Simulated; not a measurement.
# NbCrC3: a trial structure relaxed, part 2 of 4

Where does this trial cell of NbCrC3 go when cell and atoms are let free, and does the end survive a random kick?

DFT PBE, scalar-relativistic, plane waves, PAW.

### Step 4. Coarse relaxation, continued

The end of the coarse run is made exact in the group found at a tolerance of 0.06 Å and reduced to its primitive cell. The moments had died out, so spin is switched off.

Input file input.yaml:

```yaml
crystal:
  lattice:
    - [3.7202269094, 0.0, 0.0]
    - [0.0, 3.7202269094, 0.0]
    - [0.0, 0.0, 3.7202269094]
  atoms:
    - { symbol: Nb, position: [0.0, 0.0, 0.0] }
    - { symbol: Cr, position: [0.5, 0.5, 0.5] }
    - { symbol: C, position: [0.0, 0.5, 0.5] }
    - { symbol: C, position: [0.5, 0.0, 0.5] }
    - { symbol: C, position: [0.5, 0.5, 0.0] }
basis:
  ecutwfc: 420
kpoints:
  mp_grid: { grid: [6, 6, 6] }
hamiltonian:
  xc: pbe
scf:
  occupations: { method: gaussian, width: 0.1 }
  lower_state_search: "off"
output:
  forces: true
  stress: true
  eigenvalues: true
relax:
  adjacent_minimum: "off"
  f_tol: 0.04
  max_steps: 70
  cell: { stress_tol: 0.4 }
```

Command:

```console
$ dft run input.yaml --threads 1 --pin off --max-ram 2560MiB --backend cpu --events-out ev --progress --plain --runs-dir out
```

Log (excerpt; [...] marks lines left out):

```text
[...]
relax step   3: F+E_penalty+E_count = -8675.88043450 eV  Δ(F+E_penalty+E_count) = -9.829e-5 eV  max|allowed force component| = 9.953e-30 eV/Å  Δτ_max = 0.0000 Å  P = +0.212 GPa  Ω = 51.616 Å³  stress off target by 2.12e-1 GPa  SCF on the basis re-selected at this cell (its energy is not [...]
SCF converged after 6 iterations
Free energy (F): -8675.880435 eV
[...]
E sigma→0 (E₀):  -8675.873757 eV
[...]
    - [3.72329702828342, 2.41368173368843e-35, 8.024708101613482e-36]
    - [2.41368173368843e-35, 3.72329702828342, 0.0]
    - [8.024708101613482e-36, 0.0, 3.72329702828342]
  atoms:
    - { symbol: Nb, position: [1.1459317624444906e-37, -1.2133395131765195e-37, -6.909294450032957e-38] }
    - { symbol: Cr, position: [0.5, 0.5, 0.5] }
    - { symbol: C, position: [-1.2133395131765197e-37, 0.5, 0.5] }
    - { symbol: C, position: [0.5, 1.31445113927456e-37, 0.5] }
    - { symbol: C, position: [0.5, 0.5, -1.011116260980454e-38] }
```

Run time: 1.8 s. Hardware: 1 thread of AMD EPYC 9R45 (Zen 5), shared host; peak memory 0.41 GiB.

### Step 5. Full relaxation

The end of the coarse run is made exact in the group found at a tolerance of 0.06 Å and reduced to its primitive cell.

Input file input.yaml:

```yaml
crystal:
  lattice:
    - [3.7232970283, 0.0, 0.0]
    - [0.0, 3.7232970283, 0.0]
    - [0.0, 0.0, 3.7232970283]
  atoms:
    - { symbol: Nb, position: [0.0, 0.0, 0.0] }
    - { symbol: Cr, position: [0.5, 0.5, 0.5] }
    - { symbol: C, position: [0.0, 0.5, 0.5] }
    - { symbol: C, position: [0.5, 0.0, 0.5] }
    - { symbol: C, position: [0.5, 0.5, 0.0] }
basis:
  ecutwfc: 420
kpoints:
  mp_grid: { grid: [10, 10, 10] }
hamiltonian:
  xc: pbe
scf:
  occupations: { method: gaussian, width: 0.1 }
output:
  forces: true
  stress: true
  eigenvalues: true
  write_density: true
  write_potential: true
  elf: true
  volumetric_format: npy
relax:
  adjacent_minimum: "off"
  f_tol: 0.01
  max_steps: 80
  cell: { stress_tol: 0.05 }
```

Command:

```console
$ dft run input.yaml --threads 1 --pin off --max-ram 2560MiB --backend cpu --events-out ev --progress --plain --runs-dir out
```

Log (excerpt; [...] marks lines left out):

```text
Warning: RAYON_NUM_THREADS=1 ignored (pool sized by the plan → 1); use --threads N
[...]
[... 5 set-up lines as earlier in the session ...]
[...]
Crystal: 5 atoms, lattice volume = 51.616 Å³
[...]
  F+E_penalty+E_count = -8675.87080670 eV   max|allowed force component| = 6.655e-29 eV/Å   (the final SCF, on the basis selected at the relaxed cell)
  cell:  # Å, volume = 51.6158 Å³
    - [3.7232970283, 0.0, 0.0]
    - [0.0, 3.7232970283, 0.0]
    - [0.0, 0.0, 3.7232970283]
  atoms:
    - { symbol: Nb, position: [0.0, 0.0, 0.0] }
    - { symbol: Cr, position: [0.5, 0.5, 0.5] }
    - { symbol: C, position: [0.0, 0.5, 0.5] }
    - { symbol: C, position: [0.5, 0.0, 0.5] }
    - { symbol: C, position: [0.5, 0.5, 0.0] }
```

Run time: 2.9 s. Hardware: 1 thread of AMD EPYC 9R45 (Zen 5), shared host; peak memory 0.45 GiB.

The steps of the relaxation:

| step | E - E(step 1) (eV/cell) | largest force component (eV/Å) | pressure (GPa) | volume (Å³) |
| --- | --- | --- | --- | --- |
| 1 | 0.0000 | 0.0000 | -0.05 | 51.62 |
| 2 | 0.0000 | 0.0000 | -0.05 | 51.62 |

Step 1 is the start. Step 2 repeats the geometry before it on a plane-wave basis chosen anew for that cell, so its energy need not be comparable with the rows above.

|  | before | after | change |
| --- | --- | --- | --- |
| a (Å) | 3.723 | 3.723 | 0.0 % |
| b (Å) | 3.723 | 3.723 | 0.0 % |
| c (Å) | 3.723 | 3.723 | 0.0 % |
| volume (Å³/atom) | 10.32 | 10.32 | 0.0 % |
| shortest distance (Å) | 1.862 | 1.862 | 0.0 % |
| space group (0.01 Å) | Pm-3m | Pm-3m | same |

The run keeps the 48 symmetry operations of the start, so it could not have lowered the symmetry.

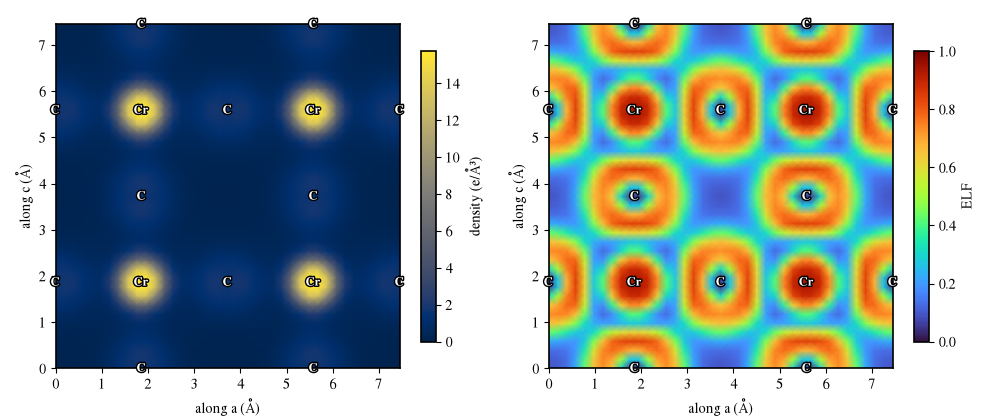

Density (left) and ELF (right) in a lattice plane of the grid's cell (edges 3.72 and 3.72 Å, at 0.500 of the third edge), which holds Cr and C. Only atoms in the plane are labelled; the density scale stops at 15.74 e/Å³. Both are smooth fields of the valence electrons: close to the nuclei they are not physical.

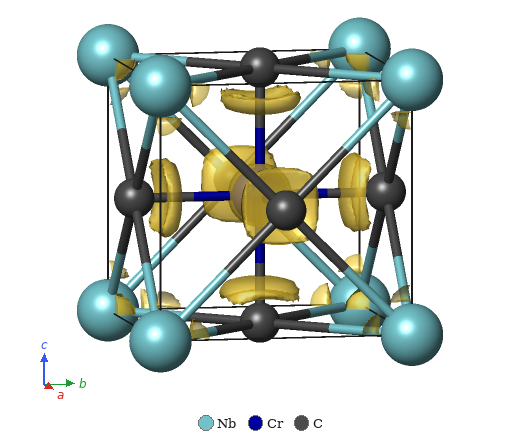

Surface of ELF = 0.78, drawn in one cell.

The highest ELF values outside the cores: 0.84 on the C–Cr line, 0.6 Å from C.

### Step 6. Kick test: the unmoved cell on a coarse mesh

Input file input.yaml:

```yaml
crystal:
  lattice:
    - [0.0, 3.7232970283, 0.0]
    - [0.0, 0.0, 3.7232970283]
    - [7.4465940566, 0.0, 0.0]
  atoms:
    - { symbol: Nb, position: [0.0, 0.0, 0.0] }
    - { symbol: Nb, position: [0.0, 0.0, 0.5] }
    - { symbol: Cr, position: [0.5, 0.5, 0.25] }
    - { symbol: Cr, position: [0.5, 0.5, 0.75] }
    - { symbol: C, position: [0.5, 0.5, 0.0] }
    - { symbol: C, position: [0.5, 0.5, 0.5] }
    - { symbol: C, position: [0.0, 0.5, 0.25] }
    - { symbol: C, position: [0.0, 0.5, 0.75] }
    - { symbol: C, position: [0.5, 0.0, 0.25] }
    - { symbol: C, position: [0.5, 0.0, 0.75] }
basis:
  ecutwfc: 420
kpoints:
  mp_grid: { grid: [6, 6, 4] }
hamiltonian:
  xc: pbe
scf:
  occupations: { method: gaussian, width: 0.2 }
  lower_state_search: "off"
output:
  forces: true
  stress: true
  eigenvalues: true
```

Command:

```console
$ dft run input.yaml --threads 1 --pin off --max-ram 2560MiB --backend cpu --events-out ev --progress --plain --runs-dir out
```

Log (excerpt; [...] marks lines left out):

```text
[...]
SCF converged after 7 iterations
Free energy (F): -17351.799781 eV
[...]
E sigma→0 (E₀):  -17351.736157 eV
Entropy (-TS):   -0.127249 eV (-12.725 meV/atom)
Fermi energy:    15.198272 eV
[...]
--- Forces (eV/Å), atoms counted from 1 ---
  atom   1  Nb     0.00000000     0.00000000    -0.00000000
  atom   2  Nb     0.00000000    -0.00000000     0.00000000
  atom   3  Cr     0.00000000     0.00000000     0.00000000
[...]
  atom   5  C      0.00000000    -0.00000000     0.00000000
  atom   6  C      0.00000000    -0.00000000     0.00000000
  atom   7  C      0.00000000     0.00000000     0.00000000
  atom   8  C      0.00000000     0.00000000     0.00000000
[...]
--- Stress (GPa, compression-positive) ---
       -0.112435       0.000000       0.000000
        0.000000       0.431970       0.000000
        0.000000      -0.000000       0.431970
  P = ⅓ Tr σ = 0.2505 GPa (2.505 kbar)
--- Band table (eV; the first three rows and the last of 30) ---
[...]
```

It took 2.3 s on 1 thread of AMD EPYC 9R45 (Zen 5), shared host; peak memory 0.48 GiB.

The cell holds 10 atoms, 2 times the relaxed one.

(Part 2 of 4 ends here.)
